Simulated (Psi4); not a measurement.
# Interaction calculation of BH4SCl (part 1 of 2)

- system: BH4SCl
- method: SSAPT0/cc-pVDZ, RHF (Psi4 1.11)

The geometry comes from this level: GFN2-xTB.

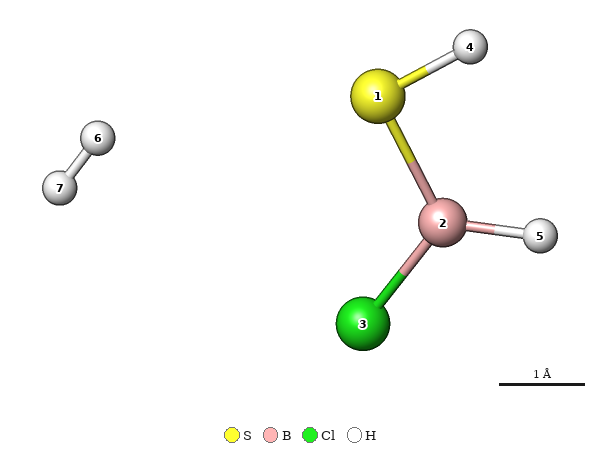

The input geometry (ball-and-stick view, seen at a tilt; atoms are numbered from 1 in the order of the input).

## Input file (job.py)
```python
import psi4

psi4.set_memory(1600000000)
psi4.set_num_threads(1)
psi4.core.set_output_file('output.dat', False)

molecule = psi4.geometry("""
0 1
S     -0.354150     0.982750    -0.441820
B      1.182790     0.368560     0.222650
Cl     1.342230    -1.279140     0.614660
H      0.003640     2.255170    -0.578730
H      2.080980     1.099830     0.388570
--
0 1
H     -2.486400    -1.628520    -0.261410
H     -2.457160    -2.352790     0.022870
symmetry c1
no_reorient
no_com
""")

psi4.set_options({
    'basis': 'cc-pVDZ',
    'reference': 'rhf',
    'scf_type': 'df',
    'freeze_core': 'true',
})

energy_value = psi4.energy("ssapt0")
print('E =', round(energy_value, 9))
```

Command:
```bash
python job.py
```

## Output
```
=> Loading Basis Set <=

    Name: CC-PVDZ
    Role: ORBITAL
    Keyword: BASIS

   => Loading Basis Set <=

    Name: CC-PVDZ
    Role: ORBITAL
    Keyword: BASIS

  //>>>>>>>>>>>>>>>>>>>>>>>>>>>>>>>>>>>//
  //              Dimer HF             //
  //<<<<<<<<<<<<<<<<<<<<<<<<<<<<<<<<<<<//

   => Loading Basis Set <=

    Name: CC-PVDZ
    Role: ORBITAL
    Keyword: BASIS

         ---------------------------------------------------------
                                   SCF
                              RHF Reference
                        1 Threads,   1525 MiB Core
         ---------------------------------------------------------

  ==> Geometry <==

    Molecular point group: c1
    Full point group: C1

    Geometry (in Angstrom), charge = 0, multiplicity = 1:

       Center              X                  Y                   Z               Mass
    ------------   -----------------  -----------------  -----------------  -----------------
         S           -0.354150000000     0.982750000000    -0.441820000000    31.972071174400
         B            1.182790000000     0.368560000000     0.222650000000    11.009305360000
         CL           1.342230000000    -1.279140000000     0.614660000000    34.968852682000
         H            0.003640000000     2.255170000000    -0.578730000000     1.007825032230
         H            2.080980000000     1.099830000000     0.388570000000     1.007825032230
         H           -2.486400000000    -1.628520000000    -0.261410000000     1.007825032230
         H           -2.457160000000    -2.352790000000     0.022870000000     1.007825032230

  Running in c1 symmetry.

  Rotational constants: A =      0.35251  B =      0.09557  C =      0.07544 [cm^-1]
  Rotational constants: A =  10567.96320  B =   2865.08951  C =   2261.64899 [MHz]
  Nuclear repulsion =  128.449029126515342

  Charge       = 0
  Multiplicity = 1
  Electrons    = 42
  Nalpha       = 21
  Nbeta        = 21

  ==> Algorithm <==

  SCF Algorithm Type is DF.
  DIIS enabled.
  MOM disabled.
  Fractional occupation disabled.
  Guess Type is SAD.
  Energy threshold   = 1.00e-08
  Density threshold  = 1.00e-08
  Integral threshold = 1.00e-12

  ==> Primary Basis <==

  Basis Set: CC-PVDZ
    Blend: CC-PVDZ
    Number of shells: 34
    Number of basis functions: 70
    Number of Cartesian functions: 73
    Spherical Harmonics?: true
    Max angular momentum: 2

   => Loading Basis Set <=

    Name: (CC-PVDZ AUX)
    Role: JKFIT
    Keyword: DF_BASIS_SCF

  ==> Integral Setup <==

  DFHelper Memory: AOs need 0.016 GiB; user supplied 1.118 GiB.
  SCF_SUBTYPE=INCORE selected. In-core MEM_DF algorithm will be used.
  Using in-core AOs.

  ==> MemDFJK: Density-Fitted J/K Matrices <==

    J tasked:                   Yes
    K tasked:                   Yes
    wK tasked:                   No
    Memory [MiB]:              1144
    Algorithm:                 Core
    Schwarz Cutoff:           1E-12
    Mask sparsity (%):       1.3469
    Fitting Condition:        1E-10

   => Auxiliary Basis Set <=

  Basis Set: (CC-PVDZ AUX)
    Blend: CC-PVDZ-JKFIT
    Number of shells: 132
    Number of basis functions: 386
    Number of Cartesian functions: 441
    Spherical Harmonics?: true
    Max angular momentum: 3

  Minimum eigenvalue in the overlap matrix is 1.0110292890E-02.
  Reciprocal condition number of the overlap matrix is 2.4769042501E-03.
    Using symmetric orthogonalization.

  ==> Pre-Iterations <==

  SCF Guess: Superposition of Atomic Densities via on-the-fly atomic UHF (no occupation information).

   -------------------------
    Irrep   Nso     Nmo
   -------------------------
     A         70      70
   -------------------------
    Total      70      70
   -------------------------

  ==> Iterations <==

                           Total Energy        Delta E     RMS |[F,P]|

   @DF-RHF iter SAD:  -883.50668734477347   -8.83507e+02   0.00000e+00
   @DF-RHF iter   1:  -884.04609375694906   -5.39406e-01   2.62787e-03 DIIS/ADIIS
   @DF-RHF iter   2:  -884.07566619493468   -2.95724e-02   8.06927e-04 DIIS/ADIIS
   @DF-RHF iter   3:  -884.07870015696881   -3.03396e-03   2.87241e-04 DIIS/ADIIS
   @DF-RHF iter   4:  -884.07928014416075   -5.79987e-04   6.84486e-05 DIIS
   @DF-RHF iter   5:  -884.07931900646190   -3.88623e-05   2.74387e-05 DIIS
   @DF-RHF iter   6:  -884.07932396353851   -4.95708e-06   7.39928e-06 DIIS
   @DF-RHF iter   7:  -884.07932451271597   -5.49177e-07   2.32843e-06 DIIS
   @DF-RHF iter   8:  -884.07932456799199   -5.52760e-08   5.80813e-07 DIIS
   @DF-RHF iter   9:  -884.07932457159404   -3.60205e-09   1.34184e-07 DIIS
   @DF-RHF iter  10:  -884.07932457177662   -1.82581e-10   4.50595e-08 DIIS
   @DF-RHF iter  11:  -884.07932457179197   -1.53477e-11   1.00328e-08 DIIS
   @DF-RHF iter  12:  -884.07932457179311   -1.13687e-12   2.55699e-09 DIIS
  Energy and wave function converged.

  ==> Post-Iterations <==

    Orbital Energies [Eh]
    ---------------------

    Doubly Occupied:

       1A   -104.836695     2A    -91.967325     3A    -10.566801
       4A     -8.973381     5A     -8.034080     6A     -8.031548
       7A     -8.031047     8A     -7.686570     9A     -6.655249
      10A     -6.653750    11A     -6.652354    12A     -1.133033
      13A     -0.999326    14A     -0.692139    15A     -0.611346
      16A     -0.573613    17A     -0.548831    18A     -0.502145
      19A     -0.493868    20A     -0.434832    21A     -0.400513

    Virtual:

      22A      0.095838    23A      0.151045    24A      0.202659
      25A      0.240834    26A      0.243490    27A      0.330712
      28A      0.380691    29A      0.416210    30A      0.443581
      31A      0.458480    32A      0.493299    33A      0.555998
      34A      0.639812    35A      0.647444    36A      0.662535
      37A      0.703984    38A      0.725756    39A      0.750039
      40A      0.780087    41A      0.785945    42A      0.847393
      43A      0.858958    44A      0.928234    45A      0.946172
      46A      0.958983    47A      0.969789    48A      1.004502
      49A      1.101143    50A      1.123802    51A      1.175443
      52A      1.212406    53A      1.260612    54A      1.296673
      55A      1.306217    56A      1.383032    57A      1.386663
      58A      1.494849    59A      1.644218    60A      1.690524
      61A      1.695620    62A      1.851824    63A      1.907379
      64A      1.930809    65A      2.024954    66A      2.030627
      67A      2.180072    68A      2.379657    69A      2.602833
      70A      3.404711

    Final Occupation by Irrep:
              A
    DOCC [    21 ]
    NA   [    21 ]
    NB   [    21 ]

  @DF-RHF Final Energy:  -884.07932457179311

   => Energetics <=

    Nuclear Repulsion Energy =            128.4490291265153417
    One-Electron Energy =               -1476.0998167602001558
    Two-Electron Energy =                 463.5714630618917340
    Total Energy =                       -884.0793245717929949

Computation Completed

Properties will be evaluated at   0.000000,   0.000000,   0.000000 [a0]

Properties computed using the SCF density matrix

 Multipole Moments:

 ------------------------------------------------------------------------------------
     Multipole            Electronic (a.u.)      Nuclear  (a.u.)        Total (a.u.)
 ------------------------------------------------------------------------------------

 L = 1.  Multiply by 2.5417464519 to convert [e a0] to [Debye]
 Dipole X            :        -37.9910162           38.1847887            0.1937726
 Dipole Y            :          9.7072346           -9.0799262            0.6273085
 Dipole Z            :         -7.7431348            7.6810753           -0.0620596
 Magnitude           :                                                    0.6594810

 ------------------------------------------------------------------------------------

	total time  =          2 seconds =       0.03 minutes

  //>>>>>>>>>>>>>>>>>>>>>>>>>>>>>>>>>>>//
  //            Monomer A HF           //
  //<<<<<<<<<<<<<<<<<<<<<<<<<<<<<<<<<<<//

  ==> Geometry <==

    Molecular point group: c1
    Full point group: C1

    Geometry (in Angstrom), charge = 0, multiplicity = 1:

       Center              X                  Y                   Z               Mass
    ------------   -----------------  -----------------  -----------------  -----------------
         S           -0.354150000000     0.982750000000    -0.441820000000    31.972071174400
         B            1.182790000000     0.368560000000     0.222650000000    11.009305360000
         CL           1.342230000000    -1.279140000000     0.614660000000    34.968852682000
         H            0.003640000000     2.255170000000    -0.578730000000     1.007825032230
         H            2.080980000000     1.099830000000     0.388570000000     1.007825032230
      Gh(H)          -2.486400000000    -1.628520000000    -0.261410000000     1.007825032230
      Gh(H)          -2.457160000000    -2.352790000000     0.022870000000     1.007825032230

  Running in c1 symmetry.

  Rotational constants: A =      0.35251  B =      0.09557  C =      0.07544 [cm^-1]
  Rotational constants: A =  10567.96320  B =   2865.08951  C =   2261.64899 [MHz]
  Nuclear repulsion =  116.977010034640827

  Charge       = 0
  Multiplicity = 1
  Electrons    = 40
  Nalpha       = 20
  Nbeta        = 20

  ==> Iterations <==

                           Total Energy        Delta E     RMS |[F,P]|

   @DF-RHF iter SAD:  -882.65030182454893   -8.82650e+02   0.00000e+00
   @DF-RHF iter   1:  -882.92093236015819   -2.70631e-01   2.54152e-03 DIIS/ADIIS
   @DF-RHF iter   2:  -882.94803205039045   -2.70997e-02   7.97594e-04 DIIS/ADIIS
   @DF-RHF iter   3:  -882.95097148786647   -2.93944e-03   2.84967e-04 DIIS/ADIIS
   @DF-RHF iter   4:  -882.95156122844082   -5.89741e-04   6.66413e-05 DIIS
   @DF-RHF iter   5:  -882.95159703801585   -3.58096e-05   2.68139e-05 DIIS
   @DF-RHF iter   6:  -882.95160181769290   -4.77968e-06   7.41409e-06 DIIS
   @DF-RHF iter   7:  -882.95160237566881   -5.57976e-07   2.26075e-06 DIIS
   @DF-RHF iter   8:  -882.95160242780116   -5.21323e-08   5.72704e-07 DIIS
   @DF-RHF iter   9:  -882.95160243131772   -3.51656e-09   1.30592e-07 DIIS
   @DF-RHF iter  10:  -882.95160243148950   -1.71781e-10   4.37046e-08 DIIS
   @DF-RHF iter  11:  -882.95160243150463   -1.51203e-11   9.89778e-09 DIIS
  Energy and wave function converged.

  ==> Post-Iterations <==

    Final Occupation by Irrep:
              A
    DOCC [    20 ]
    NA   [    20 ]
    NB   [    20 ]

  @DF-RHF Final Energy:  -882.95160243150463

   => Energetics <=

    Nuclear Repulsion Energy =            116.9770100346408270
    One-Electron Energy =               -1452.0445392624365013
    Two-Electron Energy =                 452.1159267962909780
    Total Energy =                       -882.9516024315046252

Computation Completed

Properties will be evaluated at   0.000000,   0.000000,   0.000000 [a0]

Properties computed using the SCF density matrix

 Multipole Moments:
```

Cost: the Psi4 run behind this (7 atoms in its input) took 5.7 s on one thread of AMD EPYC 7B13 (Zen 3). The host was shared with other jobs.
